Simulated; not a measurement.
GeH4O2: several calculations on one system

**1. Relaxation**

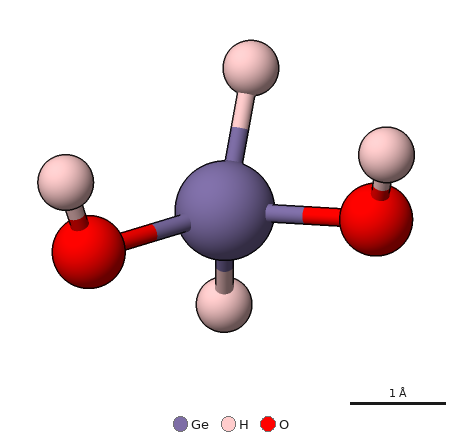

Starting structure of GeH₄O₂. A ball-and-stick model, seen from a free direction.

The run was meant to prepare an end point of a later path (reaction) calculation, from a guessed geometry; whether the relaxed structure still is that end point isn't judged here.

Theory: RKS PBE-D4/def2-TZVP.

Input file:
```yaml
crystal:
  periodic: [false, false, false]
  atoms:
    - { symbol: Ge, position_ang: [0.0792, 0.028786, 0.196307] }
    - { symbol: H, position_ang: [0.393728, -0.04559, 1.6937] }
    - { symbol: O, position_ang: [1.826286, -0.127279, -0.058812] }
    - { symbol: H, position_ang: [2.203561, -0.854359, 0.459829] }
    - { symbol: H, position_ang: [-0.388205, 1.303701, -0.51678] }
    - { symbol: O, position_ang: [-0.971919, -1.284307, -0.444121] }
    - { symbol: H, position_ang: [-0.950151, -2.062553, 0.142077] }
basis:
  gaussian: { orbitals: def2-TZVP }
hamiltonian:
  xc: pbe
  dispersion: d4
relax:
  f_tol: 0.03
  max_steps: 50
```

Launched with:
```bash
dft run input.yaml --threads 4 --pin off --max-ram 5120MiB --backend cpu --events-out ev --progress --plain --runs-dir out
```

### Where does the relaxation end?

After 6 geometry steps the energy has fallen by 0.383 eV. Largest force component: 1.3 eV/Å at the start, 0.0038 eV/Å at the end. The largest move after the best rigid fit is that of H2, 0.37 Å. Largest moves by element: H 0.37 Å, O 0.20 Å, Ge 0.08 Å. Near-neighbour distances that change, for instance: Ge1–O3 1.772 → 1.800 Å, Ge1–H2 1.532 → 1.555 Å. Bond angles that change, for instance: H2–Ge1–O3 86.2° → 109.1°, H2–Ge1–H5 123.9° → 116.8°, H2–Ge1–O6 115.6° → 109.4°.

Step by step:

```tsv
step	E − E(0), eV	largest force component, eV/Å
0	0.0000	1.3117
1	-0.3168	0.4449
2	-0.3659	0.2035
3	-0.3716	0.2800
4	-0.3821	0.0523
5	-0.3825	0.0335
6	-0.3826	0.0038
```

Final geometry:

```xyz
7

Ge    0.1325    0.0288    0.2606
H     0.0496    0.0359    1.8134
O     1.8437   -0.2264   -0.2359
H     2.2999   -0.8497    0.3528
H    -0.3110    1.3085   -0.4622
O    -0.9415   -1.2606   -0.3888
H    -0.8807   -2.0781    0.1323
```

After the run, drawn alike:

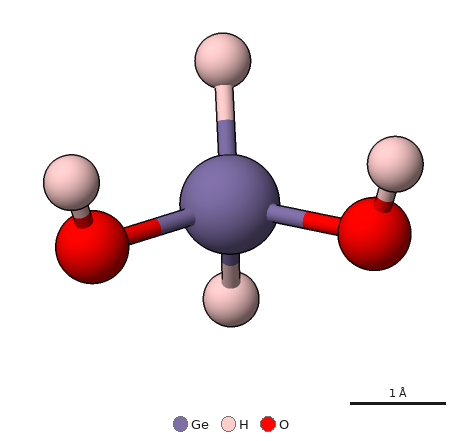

**2. Relaxation**

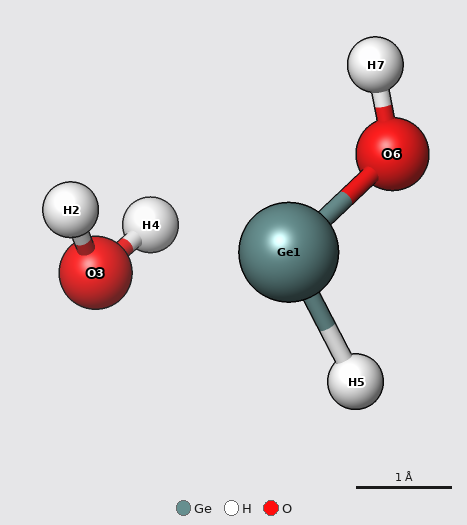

Starting structure of GeH4O2. The picture is a ball-and-stick view, seen at a tilt.

The run was meant to prepare an end point of a later path (reaction) calculation, from a guessed geometry; whether the relaxed structure still is that end point isn't judged here.

These are results of an electronic-structure code, RKS PBE-D4/def2-TZVP, not measurements.

The input:
```yaml
crystal:
  periodic: [false, false, false]
  atoms:
    - { symbol: Ge, position_ang: [-0.855197, 0.252468, 0.312769] }
    - { symbol: H, position_ang: [1.5156, -0.225072, 1.630862] }
    - { symbol: O, position_ang: [2.04749, 0.021924, 0.834697] }
    - { symbol: H, position_ang: [2.079437, -0.801572, 0.310706] }
    - { symbol: H, position_ang: [-0.582472, 1.101034, -1.024089] }
    - { symbol: O, position_ang: [-0.886191, -1.335546, -0.601848] }
    - { symbol: H, position_ang: [-1.126167, -2.054836, 0.009103] }
basis:
  gaussian: { orbitals: def2-TZVP }
hamiltonian:
  xc: pbe
  dispersion: d4
relax:
  f_tol: 0.03
  max_steps: 50
output:
  orbitals: {}
```

Run as
```bash
dft run input.yaml --threads 4 --pin off --max-ram 5120MiB --backend cpu --events-out ev --progress --plain --runs-dir out
```

### What does the optimiser find from here?

The energy falls by 26.7 kJ/mol in 9 geometry steps. Largest force component: 0.7 eV/Å at the start, 0.021 eV/Å at the end. The largest move after the best rigid fit is that of H4, 0.70 Å. By element the largest moves are H 0.70 Å, O 0.54 Å, Ge 0.14 Å. Among the contacts that change: Ge1–O3 2.958 → 2.309 Å, Ge1–O6 1.833 → 1.877 Å, H2–O3 0.989 → 0.974 Å, O3–H4 0.977 → 0.988 Å. Cost: 3.8 s on 4 threads of AMD EPYC 9R45 96-Core Processor (Zen 5), with other jobs on the host, peak memory 0.24 GiB.

Final geometry:

```xyz
7

Ge   -0.7421    0.3119    0.3644
H     1.6651   -0.3023    1.6066
O     1.5248    0.0248    0.6998
H     1.3990   -0.7868    0.1498
H    -0.2708    1.1028   -0.9546
O    -0.4885   -1.3497   -0.4710
H    -0.8950   -2.0422    0.0772
```

The end point in the same view:

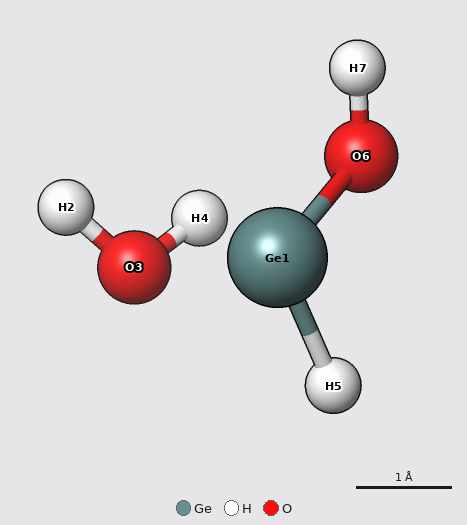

Limits of the set-up: the start holds two separate molecules, 2.8 Å apart at their closest, whose relative position is a soft coordinate.

**3. Path**

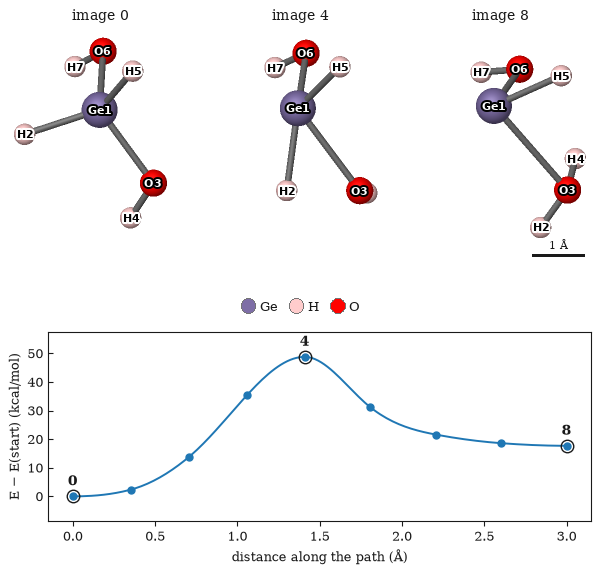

NEB run on GeH$_{4}$O$_{2}$. Images are numbered from 0 (start) to 8 (end). The picture is a ball-and-stick view, seen from a free direction.

Theory: RKS PBE-D4/def2-TZVP. Run with 7 movable images; climbing image; force threshold 0.05 eV/Å; iteration limit 60; starting path through a guess of the saddle point.

### Describe the mechanism and the energy profile.

A hydrogen atom shifts from one atom to another. Breaking: Ge1–H2 (1.55 → 1.63 at the top → 2.78 Å). Forming: H2–O3 (2.74 → 1.44 at the top → 0.97 Å). The energy climbs by 48.8 kcal/mol to image 4 and then falls by 31.1 kcal/mol, so the end point sits at +17.7 kcal/mol. The band is converged. At the top, the vibrational analysis gives one imaginary mode (1228i cm⁻¹), as a transition state must have.
